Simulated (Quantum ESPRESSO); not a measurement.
# Band structure of HfS₂

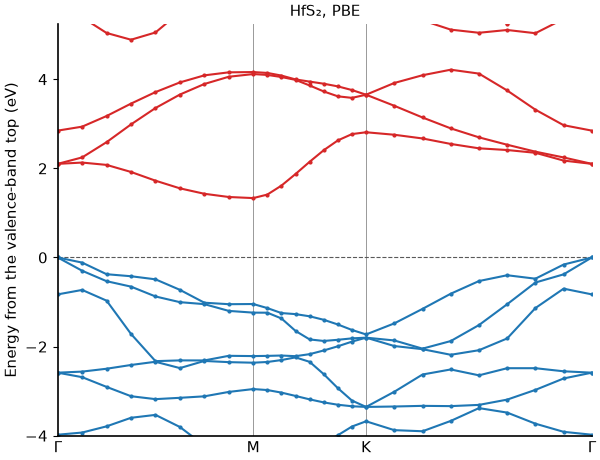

A single layer of HfS₂ with a hexagonal cell, 2.9 Å from its lowest to its highest nuclei, with a = 3.650 Å in the plane. These bands were computed with PBE in Quantum ESPRESSO (a plane-wave cutoff of 680 eV). Dots are the computed points. Zero is the top of the valence band.

Along this path the valence-band top lies at Γ and the conduction-band bottom at M. That makes an indirect gap of 1.33 eV. Vertical transitions start at 2.10 eV, at Γ. Gaps from PBE tend to fall short of measured ones, often by a third or more. Spin–orbit coupling is left out.

| point | highest filled (eV) | lowest empty (eV) | difference (eV) |
| --- | --- | --- | --- |
| Γ | 0.00 | 2.10 | 2.10 |
| M | −1.04 | 1.33 | 2.38 |
| K | −1.73 | 2.81 | 4.54 |

Wall times in the study that this comes from, which may hold more runs than are used here (Quantum ESPRESSO's pw.x, PBE, HfS2, 3 atoms, cutoff 50 Ry), all on 8 MPI ranks of Intel Xeon Platinum 8488C (Sapphire Rapids), shared host:

| run | k-mesh | wall time |
| --- | --- | --- |
| SCF | 9×9×1 | 8.7 s |
| bands at fixed density | – | 5.4 s |

Each time is that of one step. Some steps read the files of earlier runs, which need not all be listed here.

[This study's Quantum ESPRESSO runs used version 7.5.]
